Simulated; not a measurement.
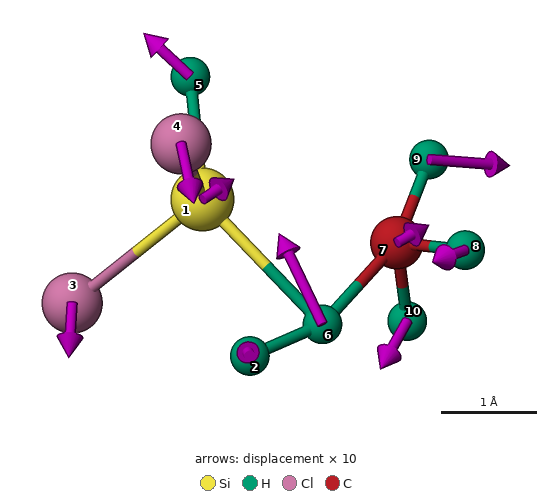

This is a constrained relaxation of CH6Cl2Si. The starting structure is drawn; purple arrows show the displacements, 10 times their true length. The two geometries are superimposed by the best rigid fit.

The picture is a ball-and-stick view, seen at a tilt.

The reaction that was planned forms Si1–C7, H2–H6 and breaks Si1–H2, H6–C7 (atoms numbered from 1 in input order).

Computed with RKS PBE0-D4/def2-SVP. Settings: held fixed: the distance between atoms 1 (Si) and 7 (C), the distance between atoms 2 (H) and 6 (H), the distance between atoms 1 (Si) and 2 (H), the distance between atoms 6 (H) and 7 (C), counting from 1; force threshold 0.08 eV/Å; at most 120 steps.

Question: What happened in the run?

Answer: The optimiser took 4 steps. H6 moves most after the best rigid fit: 0.11 Å. By element the largest moves are H 0.11 Å, Cl 0.08 Å, Si 0.05 Å, C 0.05 Å. Near-neighbour distances that change, for instance: Si1–H6 1.839 → 1.731 Å, Si1–Cl3 2.017 → 2.063 Å, Si1–H5 1.471 → 1.491 Å, C7–H10 1.090 → 1.102 Å. Among the angles between lasting bonds that change: Cl3–Si1–Cl4 123.5° → 120.0°, H8–C7–H9 103.7° → 107.2°. The run took of the order of 22 core-seconds on a shared host.
